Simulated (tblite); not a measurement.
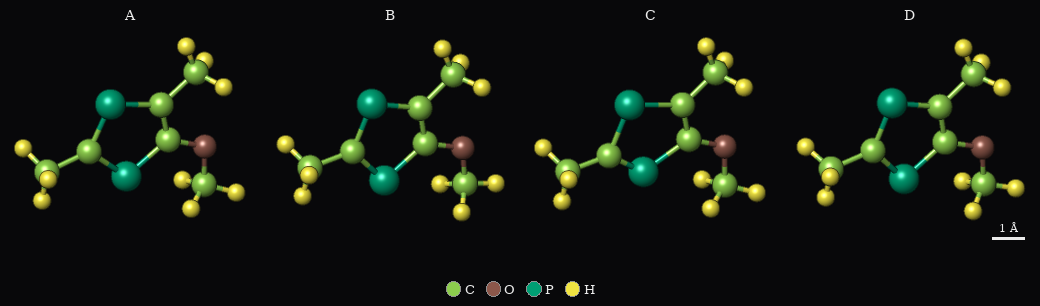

4 geometries from one relaxation of C₆H₉OP₂ (charge −1), in shuffled order. The picture is a ball-and-stick view, seen at a tilt.

Computed with GFN2-xTB geometry optimisation, gas phase (tblite 0.8.0). 

Put them in the order of the run, from the start to the converged end.

C, A, D, B. They are steps 0, 2, 16, 58, at +2.506 eV, +0.632 eV, +0.024 eV relative to the last. The atom that moves furthest after the best rigid fit is an H atom (0.37 Å). By element the largest moves are H 0.37 Å, P 0.32 Å, C 0.17 Å, O 0.12 Å. Near-neighbour distances that change, for instance: P–P 2.651 → 2.973 Å, C–P 1.521 → 1.740 Å, C–P 1.908 → 1.757 Å, C–P 1.843 → 1.736 Å. Bond angles that change, for instance: C–P–C 115.9° → 93.6°, P–C–P 103.6° → 117.6°, P–C–C 133.9° → 120.4°. Over 58 geometry steps the energy falls by 2.506 eV.

Run time: the GFN2-xTB geometry optimisation behind this (18 atoms in its input) took 0.49 s on one thread of Arm Neoverse V1, with a peak memory of 0.18 GiB. The host was shared, so the time is rough.
